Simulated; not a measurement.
# NbInAu in the AlB2 type: phonon-mediated transition temperature, part 3 of 3

Aim: the phonon-mediated transition temperature of NbInAu in the AlB2 type at ambient pressure, over a range of μ*. The cell shown first is a relaxed one, from steps not shown here.

DFT PBE, scalar-relativistic, plane waves, PAW; PAW set soft_1.

So far, log mean phonon energy ħω_log (meV): step 2 (coupling and resistivity: q 3×3×2, k 6×6×8, scattering …) 8.71; step 3 (scattering mesh 12×12×16) 8.73.

The structure was built from a prototype and need not be the compound's stable phase.

### Step 4. Electron–phonon run: q 3×3×3, k 6×6×9, scattering 12×12×16

The next rung changes the q mesh, which sets the reach of the force constants and couplings; the k mesh of the density and its response; the phonon self-energy between the q points, now taken in.

Input file input.yaml:

```yaml
crystal:
  lattice:
    - [4.6831259005, 0.0, 0.0]
    - [-2.3415629502, 4.055705999, 0.0]
    - [0.0, 0.0, 3.0346917947]
  atoms:
    - { symbol: Nb, position: [0.0, 0.0, 0.0] }
    - { symbol: In, position: [0.3333333333, 0.6666666667, 0.5] }
    - { symbol: Au, position: [0.6666666667, 0.3333333333, 0.5] }
kpoints:
  mp_grid: { grid: [6, 6, 9] }
hamiltonian:
  xc: pbe
  pseudopotentials: { kind: paw, paw: { folder: soft_1 } }
scf:
  occupations: { method: methfessel_paxton, width: 0.2 }
output:
  eigenvalues: true
phonons:
  method: dfpt
  qmesh: [3, 3, 3]
  temperatures: { t_max: 1000, t_step: 50 }
  qpath:
    path:
      - [[0.0, 0.0, 0.0], [0.5, 0.0, 0.0], [0.33333333, 0.33333333, 0.0], [0.0, 0.0, 0.0], [0.0, 0.0, 0.5], [0.5, 0.0, 0.5], [0.33333333, 0.33333333, 0.5], [0.0, 0.0, 0.5]]
      - [[0.5, 0.0, 0.5], [0.5, 0.0, 0.0]]
      - [[0.33333333, 0.33333333, 0.5], [0.33333333, 0.33333333, 0.0]]
    npoints: 10
  electrical_resistivity:
    mesh: [12, 12, 16]
    temperatures: [20.0, 50.0, 77.0, 100.0, 150.0, 200.0, 300.0, 400.0, 600.0, 800.0]
  superconductivity: { mesh: [12, 12, 16] }
```

Run with:

```console
dft run input.yaml --threads 4 --pin off --max-ram 12288MiB --backend cpu --events-out ev --progress --plain --runs-dir out
```

Numbers of over 12 decimals in the logs are rounded to 6 here.

The program printed:

```text
[...]
Crystal: 3 atoms, lattice volume = 57.639 Å³
Basis set: ecut = 420 eV, 1121 PW (Γ), exchange–correlation on 64×64×48 points (8 copies of the dense FFT grid, shifted against one another)
Bands: 27, of which v1, the nominal top of the filled ones, is band 23 counted from 1 (22 counted from 0)
Symmetry: 12 space group operations
k-points: 35 of 324 (time reversal used)
[...]
SCF iter   1: F=—  HF=-23310.897435 eV  |F-HF|=—  |Δ(HF+E_count)|=         —  Δρ=2.76e-1  dr2=9.52e1  ethr=3.10e-3  ⟨swp⟩=4.8  Hψ=3348  notcnv=0
[...]
SCF iter  13: F=-23301.266237 eV  HF=-23301.266237 eV  |F-HF|=0.00e0  |Δ(HF+E_count)|=  7.28e-12  S|Δr|=    0.00e0  Δρ=2.20e-8  dr2=2.46e-13  ethr=1.00e-12  ⟨swp⟩=5.4  Hψ=3765  notcnv=0
the search or the solves at the SCF's close seem to have found levels that the self-consistency loop had missed (the run counts 1). By its estimate they hold under 1e-12 electrons; where the run keeps them, the occupations were computed again with them
SCF 1 converged in 13 iterations: F = -23301.266237 eV  dr2 = 2.46e-13
[...]
SCF iter   1: F=—  HF=-23310.897435 eV  |F-HF|=—  |Δ(HF+E_count)|=         —  Δρ=2.76e-1  dr2=9.52e1  ethr=3.10e-3  ⟨swp⟩=4.8  Hψ=3348  notcnv=0
[...]
SCF iter  13: F=-23301.266237 eV  HF=-23301.266237 eV  |F-HF|=0.00e0  |Δ(HF+E_count)|=  7.28e-12  S|Δr|=    0.00e0  Δρ=2.21e-8  dr2=2.50e-13  ethr=1.00e-12  ⟨swp⟩=2.0  Hψ=1872  notcnv=0
SCF 2 converged in 13 iterations: F = -23301.266237 eV  dr2 = 2.50e-13
[...]
SCF converged after 13 iterations
[...]
Free energy (F): -23301.266237 eV
[...]
Internal energy: -23301.256277 eV  (E = F + TS)
E sigma→0 (E₀):  -23301.263747 eV
Entropy (-TS):   -0.009959 eV (-3.320 meV/atom)
Fermi energy:    16.850942 eV
[...]
--- Band table (eV; the first three rows and the last of 35) ---
  k-point 0: bands = [... 19 lower, 14.6602, 14.6602, 15.0396, 17.8724, 18.6933, 18.6933, 20.7092, 20.7092]
  k-point 1: bands = [... 19 lower, 14.9923, 14.9923, 15.3703, 17.9841, 18.1612, 18.1612, 21.3863, 21.3863]
  k-point 2: bands = [... 19 lower, 15.7280, 15.7280, 16.1111, 17.3747, 17.3747, 18.3524, 20.1561, 22.0870]
  k-point 34: bands = [... 19 lower, 14.6150, 14.9129, 15.9988, 16.1694, 18.4817, 18.7343, 19.1100, 19.8478]
[...]
ASR residual: 7.408e-6 → 0.000e0 eV/Å²; symmetrization residual: 9.782e-7 eV/Å²
  ASR residual per site (eV/Å²): 5.11e-6 4.59e-6 7.41e-6
  Γ frequencies (cm⁻¹): 0.00 0.00 0.00 29.88 110.50 130.19 130.19 187.19 187.19
--- Phonons (arbitrary-q DFPT): 6 irreducible q on the 3×3×3 mesh ---
[...]
interpolated dispersion: 93 rows × 9 modes
[...]
--- Electrical resistivity: potentials and phonons of a 3×3×3 supercell ---
[...]
at the Fermi level of each mesh (of a tensor a third of its trace):
[...]
12×12×16                     1.5516              3.0748    0.8303    0.7876           9.182
          6×6×8                     1.7301              3.2319    0.9604    0.9380           9.218
          3×3×4                     2.0669              3.5502    1.7235    1.2780           8.939
  resistivity on the deck's mesh, µΩ·cm:
[...]
20.00     8.5789e-1              no     7.7109e-1     7.7109e-1      1.0315e0        1.3582e0         8.7692e-1
     50.00      9.2876e0              no      8.1415e0      8.1415e0      1.1580e1        1.0788e1          9.0147e0
     77.00      1.8863e1              no      1.6788e1      1.6788e1      2.3012e1        2.0719e1          1.8330e1
    100.00      2.6841e1              no      2.4056e1      2.4056e1      3.2409e1        2.8981e1          2.6112e1
    150.00      4.3160e1              no      3.9025e1      3.9025e1      5.1429e1        4.6031e1          4.2025e1
    200.00      5.8496e1              no      5.3229e1      5.3229e1      6.9029e1        6.2178e1          5.6965e1
    300.00      8.7470e1              no      8.0536e1      8.0536e1      1.0134e2        9.2861e1          8.5176e1
    400.00      1.1486e2              no      1.0709e2      1.0709e2      1.3038e2        1.2206e2          1.1186e2
    600.00      1.6574e2              no      1.5930e2      1.5930e2      1.7864e2        1.7688e2          1.6157e2
    800.00      2.1251e2              no      2.1152e2      2.1152e2      2.1450e2        2.2769e2          2.0752e2
[...]
vibrations of 27 cells: unjudged by the run; compare a larger repeat
[...]
at the force constants' own smearing the fine mesh and the k-points of their solves give squared frequencies that differ by 15.7 % of the larger at the most, at (0.3333, 0.3333, 0)
--- Superconductivity: potentials and phonons of a 3×3×3 supercell ---
           mesh         λ    ħω_log (meV)  μ* declared at (meV)
       12×12×16    0.8303           9.182               11.198
          6×6×8    0.9604           9.218               11.261
          3×3×4    1.7235           8.939               11.064
  λ by the species' shares of the modes' patterns: Nb 0.2634, In 0.1652, Au 0.4017
[...]
0.08      6.062         6.398         6.060         6.062         6.456         6.402          6.403
      0.10      5.378         5.648         5.257         5.259         5.673         5.631          5.630
      0.12      4.717         4.933         4.507         4.509         4.942         4.910          4.909
      0.13      4.398         4.590         4.154         4.155         4.597         4.569          4.568
      0.14      4.085         4.257         3.815         3.815         4.266         4.242          4.240
      0.16      3.486         3.621         3.182         3.180         3.646         3.628          3.627
      0.20      2.403         2.483         2.103         2.096         2.579         2.570          2.571
[...]
vibrations of 27 cells: unjudged by the run; compare a larger repeat
[...]
```

It took 15 min on 4 threads of Arm Neoverse V1, shared host; peak memory 5.5 GiB; 57 min of CPU time.

This step gave:

| Quantity | Value |
| --- | --- |
| zero point energy | 0.06336 eV/cell |
| highest frequency, solved or plainly interpolated | 198.9 cm⁻¹ |
| Debye temperature (second moment) | 230 K |
| resistivity at 300 K | 87.47 μΩ cm, mean of the axes |
| coupling constant λ | 0.8303 |
| density of states at the Fermi level | 1.552 states/eV a spin and cell |
| log mean phonon energy ħω_log | 9.182 meV |
| transport coupling constant λ_tr | 0.7171, 0.7171, 0.9287 (xx, yy, zz) |
| Drude plasma energy | 3.094, 3.094, 3.035 eV (xx, yy, zz) |
| resistivity times mean free path | 14.87, 14.87, 16.14 × 10⁻¹⁶ Ω m² (xx, yy, zz) |
| second-moment phonon energy ħω₂ | 11.20 meV |

Transition temperatures:

```
  μ*  McMillan Tc (K)  Allen–Dynes Tc (K)  isotropic Fermi-surface Tc (K)  isotropic full bandwidth Tc (K)  anisotropic Fermi-surface Tc (K)  anisotropic full bandwidth Tc (K)  anisotropic narrow window Tc (K)
0.08             6.06                 6.4                            6.06                             6.06                              6.46                                6.4                               6.4
 0.1             5.38                5.65                            5.26                             5.26                              5.67                               5.63                              5.63
0.12             4.72                4.93                            4.51                             4.51                              4.94                               4.91                              4.91
0.13              4.4                4.59                            4.15                             4.16                               4.6                               4.57                              4.57
0.14             4.09                4.26                            3.81                             3.82                              4.27                               4.24                              4.24
0.16             3.49                3.62                            3.18                             3.18                              3.65                               3.63                              3.63
 0.2              2.4                2.48                             2.1                              2.1                              2.58                               2.57                              2.57
```

The Eliashberg function α²F has structure finer than the step of the table below, so its rows give means over 2 meV, whole bins alone (the curve runs from 0.096 to 24.6 meV). Peaks (meV: height): α²F 6.5: 0.877, 9.0: 0.297, 14.0: 0.878, 16.9: 0.554, 22.1: 0.142; α²F tr 6.5: 0.828, 7.0: 0.718, 11.5: 0.255, 14.0: 0.629, 16.7: 0.426, 21.9: 0.157.

Eliashberg function α²F against phonon energy; means over each step:

```
phonon energy (meV)      α²F  α²F tr
                  2  0.00187  9.6e-4
                  4   0.0422  0.0340
                  6    0.400   0.389
                  8    0.349   0.307
                 10    0.119   0.114
                 12    0.144   0.177
                 14    0.381   0.339
                 16    0.341   0.326
                 18   0.0891  0.0905
                 20   0.0896  0.0762
                 22    0.109   0.114
```

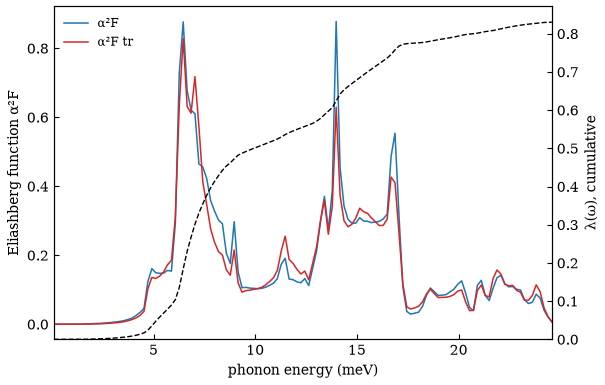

Eliashberg function α²F, plotted against phonon energy. The dashed line is the running λ.

The Eliashberg function α²F has structure finer than the step of the table below, so its rows give means over 2 meV, whole bins alone (the curve runs from 0.096 to 24.6 meV). Peaks (meV: height): α²F 6.5: 0.877, 9.0: 0.297, 14.0: 0.878, 16.9: 0.554; Nb 6.5: 0.181, 9.0: 0.114, 14.0: 0.545, 16.9: 0.521; In 6.5: 0.121, 14.0: 0.268, 20.1: 0.0786, 22.1: 0.0989; Au 6.5: 0.575, 13.4: 0.101.

Table of Eliashberg function α²F by phonon energy; means over each step:

```
phonon energy (meV)      α²F       Nb      In       Au
                  2  0.00187   3.6e-4  4.9e-4  0.00102
                  4   0.0422  0.00334  0.0107   0.0281
                  6    0.400   0.0639  0.0665    0.270
                  8    0.349   0.0359  0.0372    0.276
                 10    0.119   0.0530  0.0292   0.0370
                 12    0.144   0.0585  0.0368   0.0483
                 14    0.381    0.232  0.0904   0.0590
                 16    0.341    0.280  0.0351   0.0256
                 18   0.0891   0.0621  0.0228  0.00407
                 20   0.0896   0.0346  0.0524  0.00258
                 22    0.109   0.0210  0.0726   0.0155
```

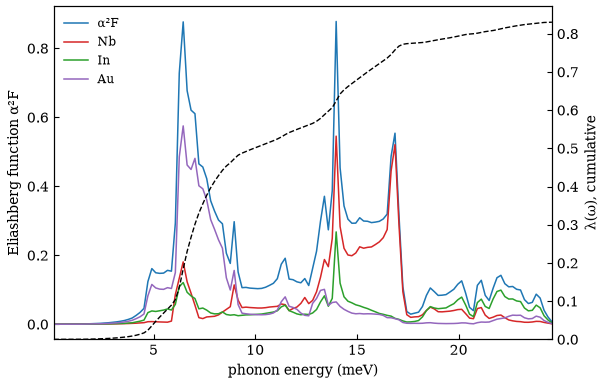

Eliashberg function α²F against phonon energy. The dashed line is the running λ.

Anisotropic full-bandwidth solution, weighted at the Fermi level. Gaps:

```
 mu*  T (K)  mean gap (meV)  5 % (meV)  95 % (meV)  mean Z
 0.1   1.41           0.864      0.599        1.06     1.8
 0.1   2.82           0.825      0.567        1.01     1.8
 0.1   4.22           0.668      0.453       0.822     1.8
 0.1   5.07           0.453      0.304        0.56    1.81
0.13   1.14           0.682      0.445       0.851     1.8
0.13   2.28           0.649      0.419       0.812     1.8
0.13   3.43           0.523      0.332       0.659    1.81
0.13   4.11           0.354      0.222       0.448    1.81
0.16  0.907           0.525      0.319       0.672    1.81
0.16   1.81           0.498      0.298        0.64    1.81
0.16   2.72           0.401      0.235       0.517    1.81
0.16   3.27           0.271      0.157       0.351    1.81
```

The dTc/da2F by phonon energy:

```
phonon energy (meV)  dTc/da2F (K/meV)
                2.5              4.00
                5.0              3.66
                7.5              3.06
               10.0              2.58
               12.5              2.20
               15.0              1.90
               17.5              1.67
               20.0              1.48
               22.5              1.32
```

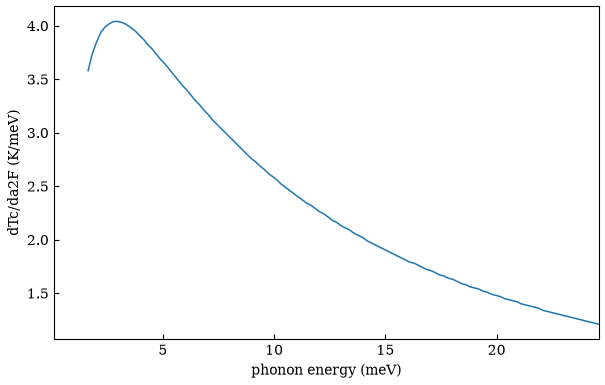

dTc/da2F, plotted against phonon energy.

The share of the Fermi-level states by lambda of a state:

```
lambda of a state  share of the Fermi-level states
            0.424                                0
            0.458                                0
            0.493                                0
            0.527                           0.0012
            0.562                           0.0889
            0.597                           0.0721
            0.631                            0.043
            0.666                           0.0609
            0.701                           0.0222
            0.735                           0.0619
            0.770                           0.0096
            0.804                           0.0642
            0.839                           0.0824
            0.874                           0.0422
            0.908                            0.161
            0.943                           0.0347
            0.978                           0.0567
            1.010                           0.0309
            1.050                            0.165
            1.080                                0
            1.120                           0.0024
            1.150                           1.0e-4
            1.190                                0
            1.220                           3.0e-4
```

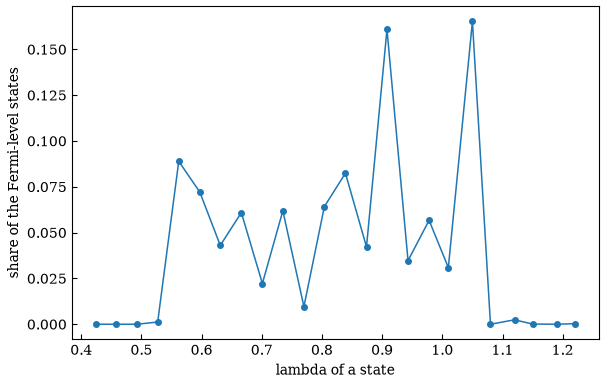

Share of the Fermi-level states, plotted against lambda of a state.

### Step 5. Outcome

```yaml
meshes: q 3×3×3, k 6×6×9, scattering 12×12×16
coupling_constant_lambda: 0.830
log_mean_phonon_energy_omega_log: 9.18 meV
allen_dynes_tc_at_mu_star_0p1: 5.65 K
allen_dynes_tc_at_mu_star_0p13: 4.59 K
anisotropic_eliashberg_tc_at_mu_star_0p1: 5.63 K
anisotropic_eliashberg_tc_at_mu_star_0p13: 4.57 K
```

**Reading.** In the last run (PBE, q 3×3×3, k 6×6×9, scattering 12×12×16), with λ = 0.83 and ħω_log = 9.18 meV, Tc at μ* = 0.13 is 4.4 K by McMillan's formula, 4.6 K by Allen and Dynes's and 4.6 K by the anisotropic Eliashberg equations. Raising μ* from 0.10 to 0.16 lowers the Allen–Dynes value from 5.7 to 3.6 K. The mean gap at a quarter of Tc gives 2Δ/k_B Tc = 3.46, against 3.53 in weak-coupling theory. The gap spreads from 0.45 to 0.85 meV over nine tenths of the Fermi surface. By the run's own test λ is not converged in the fine mesh: it moves by 16 % between the two finest. The run's transport test calls it not converged in the mesh; ρ(300 K) moves by 30 % in the component that moves most. Over the runs, λ takes the values 1.10, 0.945 and 0.830, in the order shown. No spin–orbit coupling, which matters for Au. The structure is a hand-built model. The compound is a prototype filled by a generator; whether it can be made, and whether it orders so, was not tested. μ* is a typed number, phonons are harmonic, and spin fluctuations are left out; at μ* = 0.13 McMillan's formula turns 1 % in λ into about 2.3 % in Tc.

[Logs are printed without paths, hosts, clocks, repeated set-up lines and the standing remarks that a program may print on its own settings, such as how far it seeks lower states.]

[Hosts, paths, dates, database ids (printed as entryN), source tags and the programs' standing remarks are cut or masked in the printed files.]
